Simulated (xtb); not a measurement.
# BNH2F2 (SMILES NB(F)F) at GFN1-xTB

What is the energy difference between two shapes of BNH2F2 at GFN1-xTB? 

Program for the calculation: xtb 6.7.1 later snapshot.

3 further runs of the same task are left out: 3 set aside as unsound or not needed.

## Step 1: Starting point

BNH2F2: 6 atoms, total charge 0, spin state singlet. SMILES: `NB(F)F`. The shape is that of a PBE0-D4/def2-TZVP optimisation.

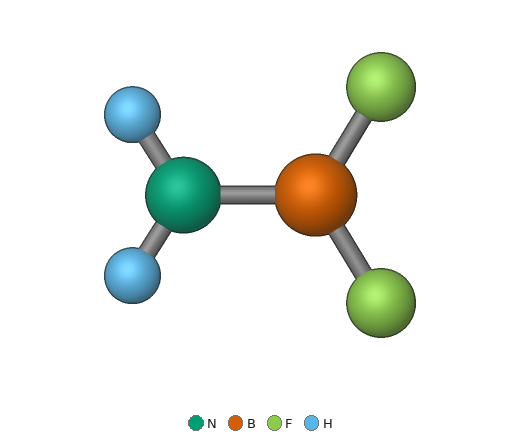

Viewed from a chosen angle; nitrogen teal, boron orange, fluorine green, hydrogen blue.

## Step 2: Energy and forces at GFN1-xTB

detailed.inp reads:

```
$chrg 0
$spin 0
$end
```

geom.xyz reads:

```xyz
6

N     -0.21070000     0.68760000    -0.15680000
B      0.19530000    -0.61470000     0.12120000
F     -0.66740000    -1.52610000     0.56030000
F      1.45970000    -0.99180000    -0.04270000
H      0.42500000     1.38950000    -0.48870000
H     -1.15980000     0.99140000    -0.03940000
```

Started as:

```
$ xtb geom.xyz --json -I detailed.inp --grad --gfn1 | tee geom.out
```

The log of the run:

```text
* xtb version 6.7.1
[...]
[WARNING] Please study the warnings concerning your input carefully
-1- prog_main_parseArguments: The use of '--gfn1' is discouraged, please use '--gfn 1' next time
########################################################################
[...]
          :  # basis functions                  20          :
[...]
          :  # electrons                        24          :
[...]
          :  Hamiltonian                  GFN1-xTB          :
[...]
          :  net charge                          0          :
          :  unpaired electrons                  0          :
[...]
   *** convergence criteria satisfied after 10 iterations ***
[...]
         ::                     SUMMARY                     ::
         :::::::::::::::::::::::::::::::::::::::::::::::::::::
         :: total energy             -16.101507855272 Eh    ::
         :: gradient norm              0.012732365147 Eh/a0 ::
         :: HOMO-LUMO gap              7.414755130102 eV    ::
         ::.................................................::
         :: SCC energy               -16.200031855994 Eh    ::
         :: -> electrostatic           0.054696659183 Eh    ::
         :: repulsion energy           0.099486584605 Eh    ::
         :: dispersion energy         -0.000962583883 Eh    ::
         :: halogen bond corr.         0.000000000000 Eh    ::
         :: add. restraining           0.000000000000 Eh    ::
         :: total charge               0.000000000000 e     ::
         :::::::::::::::::::::::::::::::::::::::::::::::::::::
[...]
        12        2.0000           -0.4537118             -12.3461 (HOMO)
        13                         -0.1812246              -4.9314 (LUMO)
[...]
     #   Z sym  total        # sym  WBO       # sym  WBO       # sym  WBO
 ---------------------------------------------------------------------------
     1   7      3.212 --     2      1.263     5      0.924     6      0.924
     2   5      3.256 --     1      1.263     3      0.985     4      0.985
     3   9      1.092 --     2      0.985
     4   9      1.092 --     2      0.985
     5   1      0.950 --     1      0.924
     6   1      0.950 --     1      0.924
 ---------------------------------------------------------------------------
[...]
          | TOTAL ENERGY              -16.101507855272 Eh   |
          | GRADIENT NORM               0.012732365147 Eh/α |
          | HOMO-LUMO GAP               7.414755130102 eV   |
           -------------------------------------------------
[...]
```

Standard error:

```text
normal termination of xtb
```

Run time: 0.027 s. Hardware: 1 thread of Arm Neoverse N1, shared host.

## Step 3: The distorted shape: the charge distribution at GFN1-xTB

coord reads:

```
$coord angs
    -0.2457680     0.4891050    -0.2072790  N
     0.2232750    -0.7731210     0.1512450  B
    -0.6603840    -1.5866660     0.5256350  F
     1.4525890    -0.9932780    -0.0691850  F
     0.2993610     1.3665210    -0.5414220  H
    -1.1690650     1.1158660    -0.0806740  H
$end
```

Started as:

```
$ xtb coord --chrg 0 --gfn1 --vfukui | tee run.log
```

The log of the run:

```text
* xtb version 6.7.1
[...]
[WARNING] Please study the warnings concerning your input carefully
-1- prog_main_parseArguments: The use of '--gfn1' is discouraged, please use '--gfn 1' next time
########################################################################
[...]
          :  # basis functions                  20          :
[...]
          :  # electrons                        24          :
[...]
          :  Hamiltonian                  GFN1-xTB          :
[...]
          :  net charge                          0          :
          :  unpaired electrons                  0          :
[...]
   *** convergence criteria satisfied after 11 iterations ***
[...]
         ::                     SUMMARY                     ::
         :::::::::::::::::::::::::::::::::::::::::::::::::::::
         :: total energy             -16.061442417961 Eh    ::
         :: gradient norm              0.206624843717 Eh/a0 ::
         :: HOMO-LUMO gap              7.562051410797 eV    ::
         ::.................................................::
         :: SCC energy               -16.160907828164 Eh    ::
         :: -> electrostatic           0.051770629456 Eh    ::
         :: repulsion energy           0.100425798786 Eh    ::
         :: dispersion energy         -0.000960388583 Eh    ::
         :: halogen bond corr.         0.000000000000 Eh    ::
         :: add. restraining           0.000000000000 Eh    ::
         :: total charge               0.000000000000 e     ::
         :::::::::::::::::::::::::::::::::::::::::::::::::::::
[...]
        12        2.0000           -0.4348973             -11.8342 (HOMO)
        13                         -0.1569970              -4.2721 (LUMO)
[...]
     #   Z sym  total        # sym  WBO       # sym  WBO       # sym  WBO
 ---------------------------------------------------------------------------
     1   7      3.168 --     2      1.199     5      0.938     6      0.927
     2   5      3.261 --     1      1.199     3      1.020     4      1.011
     3   9      1.131 --     2      1.020
     4   9      1.124 --     2      1.011
     5   1      0.964 --     1      0.938
     6   1      0.960 --     1      0.927
 ---------------------------------------------------------------------------
[...]
          | TOTAL ENERGY              -16.061442417961 Eh   |
          | GRADIENT NORM               0.206624843717 Eh/α |
          | HOMO-LUMO GAP               7.562051410797 eV   |
           -------------------------------------------------
[...]
```

Standard error:

```text
normal termination of xtb
```

Run time: 0.036 s. Hardware: 1 thread of Arm Neoverse N1, shared host.

Atomic charges (e):

```tsv
atom	Mulliken
N1	-0.497
B2	+0.674
F3	-0.289
F4	-0.293
H5	+0.201
H6	+0.204
```

## Step 4: Results

Level: GFN1-xTB.

| quantity | value |
| --- | --- |
| first shape: total energy | -16.10151 Eh |
| first shape: dipole moment | 3.41 D |
| first shape: HOMO energy | -12.35 eV |
| first shape: LUMO energy | -4.93 eV |
| first shape: HOMO–LUMO gap | 7.41 eV |
| first shape: dispersion energy | -2.53 kJ/mol |
| first shape: largest force on an atom | 0.552 eV/Å |
| distorted shape: total energy | -16.06144 Eh |
| distorted shape: dipole moment | 2.93 D |
| distorted shape: HOMO energy | -11.83 eV |
| distorted shape: LUMO energy | -4.27 eV |
| distorted shape: HOMO–LUMO gap | 7.56 eV |
| distorted shape: dispersion energy | -2.52 kJ/mol |
| energy change with the atoms displaced | 1.090 eV |

With the atoms displaced the energy rises by 1.09 eV (25 kcal/mol). The first shape isn't relaxed at this level, so the change isn't measured from a minimum. The largest force (first shape) is 0.55 eV/Å: the shape isn't a stationary point for this species at this level. Mulliken charges (first shape) run from -0.49 on N1 to +0.66 on B2.
